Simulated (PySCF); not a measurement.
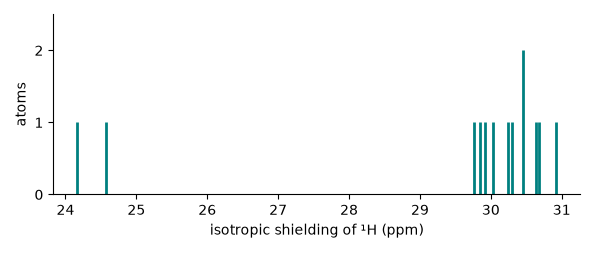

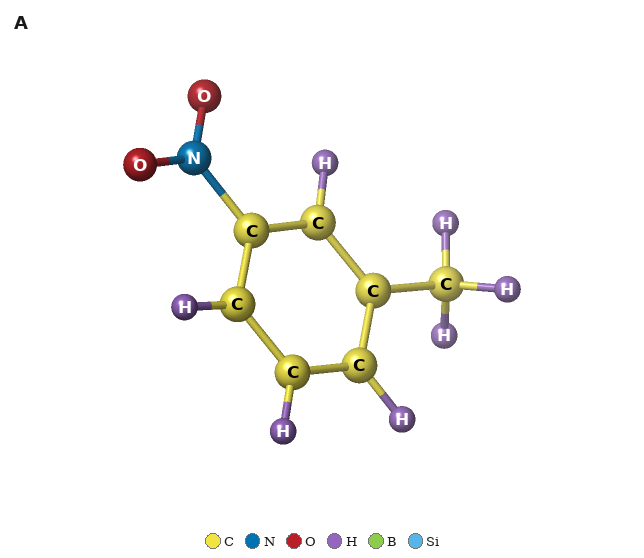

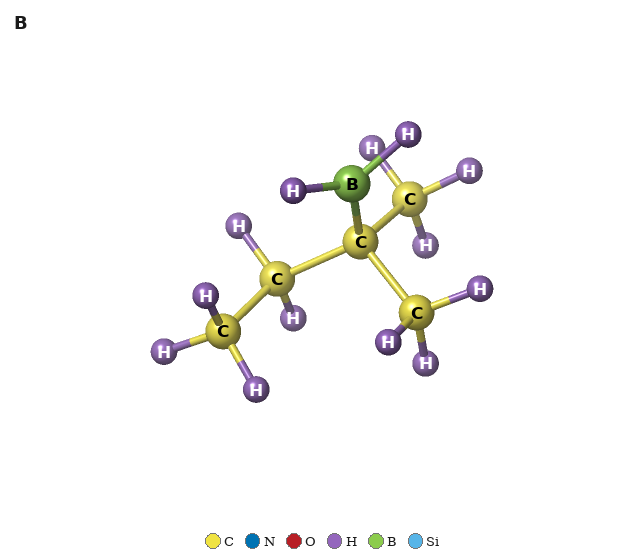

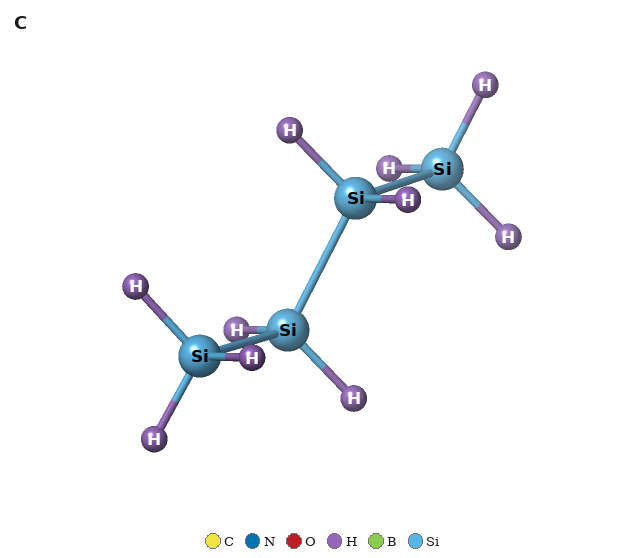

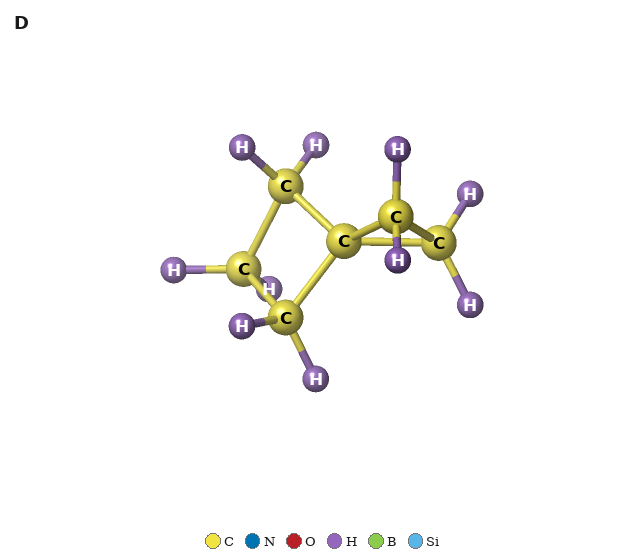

The sticks are computed shieldings of one of the molecules, for one fixed geometry (PBE0-D3(BJ)/def2-SVP) without averaging over rotations. Low shielding means a high chemical shift. Method: GIAO KT3/pcSseg-1 NMR shielding, non-relativistic, gas phase (PySCF 2.14.0).

Question: Which molecule gives this pattern?

Answer: B, `BC(C)(C)CC`. Its 13 H atoms give lines at 24.16, 24.57, 29.76, 29.84, 29.91, 30.03, 30.24, 30.30, 30.45 (2 atoms), 30.63, 30.68, 30.92 ppm.

Time and hardware: 4 timed runs behind this (KT3/pcSseg-1 NMR shielding; inputs of 14 to 19 atoms) took 12 to 40 s of wall time each, on one thread of Arm Neoverse V1 or Arm Neoverse V2. The hosts were shared, so the times are rough.
